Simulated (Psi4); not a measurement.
**Energy and gradient calculation, with input and output: TiH4O4 (charge +1)**

The run: energy and gradient calculation of TiH4O4, charge +1, multiplicity 2. Method and program: HF/3-21G, UHF (Psi4 1.11).

The geometry is that of the parent species in another charge or spin state. The geometry comes from this level: PBE0-D4/def2-TZVP.

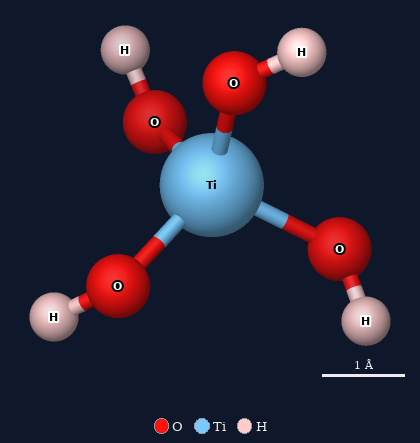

**Figure 1.** The structure as given in the input (ball-and-stick view, seen at a tilt). Sticks mark near contacts.

Input (input.dat)
```
memory 2.2 GB

molecule system {
  1 2
  O     -0.125250     1.268390    -1.272730
  Ti     0.000070     0.000090    -0.000050
  O      1.651710    -0.715310    -0.066120
  O     -1.235630    -1.279200    -0.283830
  O     -0.290490     0.726280     1.622320
  H     -0.813470     1.413950    -1.922910
  H      2.270980    -0.885970     0.644480
  H     -1.123140    -2.176250    -0.600550
  H     -0.334770     1.648010     1.879390
  symmetry c1
}

set basis 3-21G
set reference uhf
set puream true
set e_convergence 1e-09
set d_convergence 1e-08
set scf_type pk
set maxiter 100

E, wfn = gradient("hf", return_wfn=True)
print_variables()
```

Launched with:
```bash
psi4 -n 1 input.dat output.dat
```

Log
```
Psi4 1.11 release

gradient() will perform analytic gradient computation.

   => Loading Basis Set <=

    Name: 3-21G
    Role: ORBITAL
    Keyword: BASIS

         ---------------------------------------------------------
                                   SCF
                              UHF Reference
                        1 Threads,   2098 MiB Core
         ---------------------------------------------------------

  ==> Geometry <==

    Molecular point group: c1
    Full point group: C1

    Geometry (in Angstrom), charge = 1, multiplicity = 2:

       Center              X                  Y                   Z               Mass
    ------------   -----------------  -----------------  -----------------  -----------------
         O           -0.125322366130     1.268332975774    -1.272663231877    15.994914619570
         TI          -0.000002366130     0.000032975774     0.000016768123    47.947941980000
         O            1.651637633870    -0.715367024226    -0.066053231877    15.994914619570
         O           -1.235702366130    -1.279257024226    -0.283763231877    15.994914619570
         O           -0.290562366130     0.726222975774     1.622386768123    15.994914619570
         H           -0.813542366130     1.413892975774    -1.922843231877     1.007825032230
         H            2.270907633870    -0.886027024226     0.644546768123     1.007825032230
         H           -1.123212366130    -2.176307024226    -0.600483231877     1.007825032230
         H           -0.334842366130     1.647952975774     1.879456768123     1.007825032230

  Running in c1 symmetry.

  Rotational constants: A =      0.10945  B =      0.10943  C =      0.10649 [cm^-1]
  Rotational constants: A =   3281.16580  B =   3280.70552  C =   3192.59219 [MHz]
  Nuclear repulsion =  327.335093136810826

  Charge       = 1
  Multiplicity = 2
  Electrons    = 57
  Nalpha       = 29
  Nbeta        = 28

  ==> Algorithm <==

  SCF Algorithm Type is PK.
  DIIS enabled.
  MOM disabled.
  Fractional occupation disabled.
  Guess Type is SAD.
  Energy threshold   = 1.00e-09
  Density threshold  = 1.00e-08
  Integral threshold = 1.00e-12

  ==> Primary Basis <==

  Basis Set: 3-21G
    Blend: 3-21G
    Number of shells: 39
    Number of basis functions: 71
    Number of Cartesian functions: 73
    Spherical Harmonics?: true
    Max angular momentum: 2

  ==> Integral Setup <==

  Using in-core PK algorithm.
   Calculation information:
      Number of atoms:                   9
      Number of AO shells:              39
      Number of primitives:             72
      Number of atomic orbitals:        73
      Number of basis functions:        71

      Integral cutoff                 1.00e-12
      Number of threads:                 1

  Performing in-core PK
  Using 6535692 doubles for integral storage.
  We computed 237324 shell quartets total.
  Whereas there are 304590 unique shell quartets.

  ==> DiskJK: Disk-Based J/K Matrices <==

    J tasked:                  Yes
    K tasked:                  Yes
    wK tasked:                  No
    Memory [MiB]:             1573
    Schwarz Cutoff:          1E-12

  Minimum eigenvalue in the overlap matrix is 6.5081965770E-02.
  Reciprocal condition number of the overlap matrix is 1.8502138084E-02.
    Using symmetric orthogonalization.

  ==> Pre-Iterations <==

  SCF Guess: Superposition of Atomic Densities via on-the-fly atomic UHF (no occupation information).

   -------------------------
    Irrep   Nso     Nmo
   -------------------------
     A         71      71
   -------------------------
    Total      71      71
   -------------------------

  ==> Iterations <==

                        Total Energy        Delta E     RMS |[F,P]|

   @UHF iter SAD: -1141.72229659623963   -1.14172e+03   0.00000e+00
   @UHF iter   1: -1143.79313022409292   -2.07083e+00   1.29945e-02 ADIIS/DIIS
   @UHF iter   2: -1143.64156387982575    1.51566e-01   1.73208e-02 ADIIS/DIIS
   @UHF iter   3: -1144.21731202501974   -5.75748e-01   1.52197e-03 ADIIS/DIIS
   @UHF iter   4: -1144.22788068875616   -1.05687e-02   7.19820e-04 ADIIS/DIIS
   @UHF iter   5: -1144.23286542562505   -4.98474e-03   4.65690e-04 ADIIS/DIIS
   @UHF iter   6: -1144.23592749868862   -3.06207e-03   2.98212e-04 ADIIS/DIIS
   @UHF iter   7: -1144.23861573525141   -2.68824e-03   1.89161e-04 ADIIS/DIIS
   @UHF iter   8: -1144.23954441765568   -9.28682e-04   8.55393e-05 DIIS
   @UHF iter   9: -1144.23975854038372   -2.14123e-04   3.51111e-05 DIIS
   @UHF iter  10: -1144.23978994631125   -3.14059e-05   2.42600e-05 DIIS
   @UHF iter  11: -1144.23980665578188   -1.67095e-05   2.03236e-05 DIIS
   @UHF iter  12: -1144.23982397448503   -1.73187e-05   1.75176e-05 DIIS
   @UHF iter  13: -1144.23985248963572   -2.85152e-05   1.24605e-05 DIIS
   @UHF iter  14: -1144.23986634299558   -1.38534e-05   8.13258e-06 DIIS
   @UHF iter  15: -1144.23987247956711   -6.13657e-06   3.65302e-06 DIIS
   @UHF iter  16: -1144.23987308009396   -6.00527e-07   2.04670e-06 DIIS
   @UHF iter  17: -1144.23987317004207   -8.99481e-08   1.05195e-06 DIIS
   @UHF iter  18: -1144.23987319581988   -2.57778e-08   4.70405e-07 DIIS
   @UHF iter  19: -1144.23987320105266   -5.23278e-09   2.37439e-07 DIIS
   @UHF iter  20: -1144.23987320198626   -9.33596e-10   1.35646e-07 DIIS
   @UHF iter  21: -1144.23987320236756   -3.81306e-10   7.07292e-08 DIIS
   @UHF iter  22: -1144.23987320247511   -1.07548e-10   4.00005e-08 DIIS
   @UHF iter  23: -1144.23987320251331   -3.81988e-11   2.96953e-08 DIIS
   @UHF iter  24: -1144.23987320253400   -2.06910e-11   2.31041e-08 DIIS
   @UHF iter  25: -1144.23987320255196   -1.79625e-11   2.00991e-08 DIIS
   @UHF iter  26: -1144.23987320256401   -1.20508e-11   1.71651e-08 DIIS
   @UHF iter  27: -1144.23987320258152   -1.75078e-11   1.42153e-08 DIIS
   @UHF iter  28: -1144.23987320259130   -9.77707e-12   1.17775e-08 DIIS
   @UHF iter  29: -1144.23987320260267   -1.13687e-11   1.00776e-08 DIIS
   @UHF iter  30: -1144.23987320260744   -4.77485e-12   8.59994e-09 DIIS
  Energy and wave function converged.

  ==> Post-Iterations <==

   @Spin Contamination Metric:   3.943097414E-01
   @S^2 Expected:                7.500000000E-01
   @S^2 Observed:                1.144309741E+00
   @S   Expected:                5.000000000E-01
   @S   Observed:                5.000000000E-01

    Orbital Energies [Eh]
    ---------------------

    Alpha Occupied:

       1A   -182.500705     2A    -21.781949     3A    -20.824892
       4A    -20.824684     5A    -20.613713     6A    -20.613524
       7A    -18.133074     8A    -18.126450     9A    -18.124960
      10A     -3.218496    11A     -2.141443    12A     -2.129538
      13A     -2.124988    14A     -1.672025    15A     -1.662690
      16A     -1.458419    17A     -1.451237    18A     -0.999488
      19A     -0.997651    20A     -0.937751    21A     -0.914218
      22A     -0.864731    23A     -0.862310    24A     -0.820683
      25A     -0.819349    26A     -0.690930    27A     -0.668098
      28A     -0.659122    29A     -0.638644

    Alpha Virtual:

      30A     -0.101963    31A     -0.079528    32A     -0.062568
      33A     -0.052620    34A     -0.039081    35A     -0.036711
      36A     -0.034306    37A     -0.021300    38A     -0.012879
      39A      0.089556    40A      0.115152    41A      0.133273
      42A      0.173012    43A      0.186365    44A      0.192499
      45A      0.237881    46A      0.238094    47A      0.981843
      48A      1.038289    49A      1.099815    50A      1.153390
      51A      1.373737    52A      1.390632    53A      1.433962
      54A      1.558531    55A      1.562094    56A      1.602380
      57A      1.623911    58A      1.643748    59A      1.690193
      60A      1.705519    61A      1.779458    62A      1.784460
      63A      1.806004    64A      1.888631    65A      1.937006
      66A      1.968044    67A      2.053180    68A      2.794288
      69A      2.862605    70A      2.964654    71A      3.060232

    Beta Occupied:

       1A   -182.500649     2A    -21.789455     3A    -20.792134
       4A    -20.791926     5A    -20.612112     6A    -20.611924
       7A    -18.135738     8A    -18.135565     9A    -18.134570
      10A     -3.251929    11A     -2.187703    12A     -2.173363
      13A     -2.154488    14A     -1.550148    15A     -1.539090
      16A     -1.454501    17A     -1.446987    18A     -0.966134
      19A     -0.961498    20A     -0.835246    21A     -0.829608
      22A     -0.813516    23A     -0.805315    24A     -0.688920
      25A     -0.662794    26A     -0.655464    27A     -0.632132
      28A     -0.619196

    Beta Virtual:

      29A     -0.259995    30A     -0.118495    31A     -0.094354
      32A     -0.077264    33A     -0.066938    34A     -0.062962
      35A     -0.046856    36A     -0.041886    37A     -0.028709
      38A     -0.012878    39A      0.097683    40A      0.127062
      41A      0.134242    42A      0.172379    43A      0.190155
      44A      0.206350    45A      0.234708    46A      0.236579
      47A      0.982491    48A      1.042585    49A      1.097450
      50A      1.154564    51A      1.394274    52A      1.424786
      53A      1.557624    54A      1.579094    55A      1.596022
      56A      1.606546    57A      1.625786    58A      1.694028
      59A      1.705871    60A      1.722417    61A      1.779707
      62A      1.791539    63A      1.801492    64A      1.895059
      65A      1.945063    66A      1.971111    67A      2.053031
      68A      2.838639    69A      2.904243    70A      2.966419
      71A      3.064972

    Final Occupation by Irrep:
              A
    DOCC [    28 ]
    SOCC [     1 ]
    NA   [    29 ]
    NB   [    28 ]

  @UHF Final Energy: -1144.23987320260744

   => Energetics <=

    Nuclear Repulsion Energy =            327.3350931368108263
    One-Electron Energy =               -2210.1420663392823371
    Two-Electron Energy =                 738.5670999998641264
    Total Energy =                      -1144.2398732026072139

  UHF NO Occupations:
  HONO-2 :   27  A 1.9991481
  HONO-1 :   28  A 1.7839325
  HONO-0 :   29  A 1.0000000
  LUNO+0 :   30  A 0.2160675
  LUNO+1 :   31  A 0.0008519
  LUNO+2 :   32  A 0.0007183
  LUNO+3 :   33  A 0.0006907

Computation Completed

Properties will be evaluated at   0.000000,   0.000000,   0.000000 [a0]

Properties computed using the SCF density matrix

 Multipole Moments:

 ------------------------------------------------------------------------------------
     Multipole            Electronic (a.u.)      Nuclear  (a.u.)        Total (a.u.)
 ------------------------------------------------------------------------------------

 L = 1.  Multiply by 2.5417464519 to convert [e a0] to [Debye]
 Dipole X            :         -1.3862101           -0.0006373           -1.3868474
 Dipole Y            :         -0.5021264           -0.0005809           -0.5027073
 Dipole Z            :          1.2154557            0.0005717            1.2160274
 Magnitude           :                                                    1.9117487

 ------------------------------------------------------------------------------------

	total time  =          2 seconds =       0.03 minutes

         ------------------------------------------------------------
                                   SCF GRAD
         ------------------------------------------------------------

  ==> Geometry <==

    Molecular point group: c1
    Full point group: C1

    Geometry (in Angstrom), charge = 1, multiplicity = 2:

       Center              X                  Y                   Z               Mass
    ------------   -----------------  -----------------  -----------------  -----------------
         O           -0.125322366130     1.268332975774    -1.272663231877    15.994914619570
         TI          -0.000002366130     0.000032975774     0.000016768123    47.947941980000
         O            1.651637633870    -0.715367024226    -0.066053231877    15.994914619570
         O           -1.235702366130    -1.279257024226    -0.283763231877    15.994914619570
         O           -0.290562366130     0.726222975774     1.622386768123    15.994914619570
         H           -0.813542366130     1.413892975774    -1.922843231877     1.007825032230
         H            2.270907633870    -0.886027024226     0.644546768123     1.007825032230
         H           -1.123212366130    -2.176307024226    -0.600483231877     1.007825032230
         H           -0.334842366130     1.647952975774     1.879456768123     1.007825032230

  Nuclear repulsion =  327.335093136810826

  ==> Basis Set <==

  Basis Set: 3-21G
    Blend: 3-21G
    Number of shells: 39
    Number of basis functions: 71
    Number of Cartesian functions: 73
    Spherical Harmonics?: true
    Max angular momentum: 2

  ==> DirectJKGrad: Integral-Direct SCF Gradients <==

    Gradient:                    1
    J tasked:                  Yes
    K tasked:                  Yes
    wK tasked:                  No
    Integrals threads:           1
    Schwarz Cutoff:          1E-12

  -Total Gradient:
     Atom            X                  Y                   Z
    ------   -----------------  -----------------  -----------------
       1        0.012034849469     0.037097136347    -0.037107665424
       2       -0.076805938753    -0.027876228706     0.067315767871
       3        0.049031074908    -0.014966619747    -0.016434373307
       4        0.015820989944     0.010079471158     0.006761069902
       5       -0.001563164681    -0.004886397881    -0.019218969506
       6       -0.000584805207    -0.013440446882     0.013105359536
       7       -0.017257345198     0.006976769120     0.002530856807
       8        0.011818124087     0.030568126068     0.005159171876
       9        0.007506215430    -0.023551809477    -0.022111217755

	total time  =          1 seconds =       0.02 minutes

  Variable Map:
  ----------------------------------------------------------------------------
  "CURRENT ENERGY"           =>   -1144.239873202607
  "CURRENT REFERENCE ENERGY" =>   -1144.239873202607
  "DD SOLVATION ENERGY"      =>       0.000000000000
  "HF KINETIC ENERGY"        =>    1141.577576701890
  "HF POTENTIAL ENERGY"      =>   -2285.817449904497
  "HF TOTAL ENERGY"          =>   -1144.239873202607
  "HF VIRIAL RATIO"          =>       2.002332120528
  "NUCLEAR REPULSION ENERGY" =>     327.335093136811
  "ONE-ELECTRON ENERGY"      =>   -2210.142066339282
  "PCM POLARIZATION ENERGY"  =>       0.000000000000
  "PE ENERGY"                =>       0.000000000000
  "SCF ITERATION ENERGY"     =>   -1144.239873202607
  "SCF ITERATIONS"           =>      30.000000000000
  "SCF TOTAL ENERGY"         =>   -1144.239873202607
  "TWO-ELECTRON ENERGY"      =>     738.567099999864

  Array Variable Map:
  ----------------------------------------------------------------------------
  "CURRENT DIPOLE"           =>      -1.386847380451 ... 1.216027422657 1 by 3
  "CURRENT GRADIENT"         =>       0.012034849469 ... -0.022111217755 9 by 3
  "HF TOTAL GRADIENT"        =>       0.012034849469 ... -0.022111217755 9 by 3
  "SCF DIPOLE"               =>      -1.386847380451 ... 1.216027422657 1 by 3
  "SCF TOTAL ENERGIES"       =>   -1141.722296596240 ... -1144.239873202607 1 by 31
  "SCF TOTAL GRADIENT"       =>       0.012034849469 ... -0.022111217755 9 by 3

    Psi4 run time: 0:00:02.86
```

Summary

- outcome: converged
- total energy: −1144.239873 hartree
- basis functions: 71
- largest force: 5.444 eV/Å
- ⟨S²⟩: 1.144
- hardware: 1 thread of Intel Xeon @ 2.90GHz (Ice Lake), 64 GiB of memory available, shared host
- wall time: 3.9 s
- peak memory: 0.25 GiB

Remarks

Further notes kept with the run: spin contaminated. ⟨S²⟩ is 1.14 against 0.75 for a pure state: the solution is spin-contaminated.
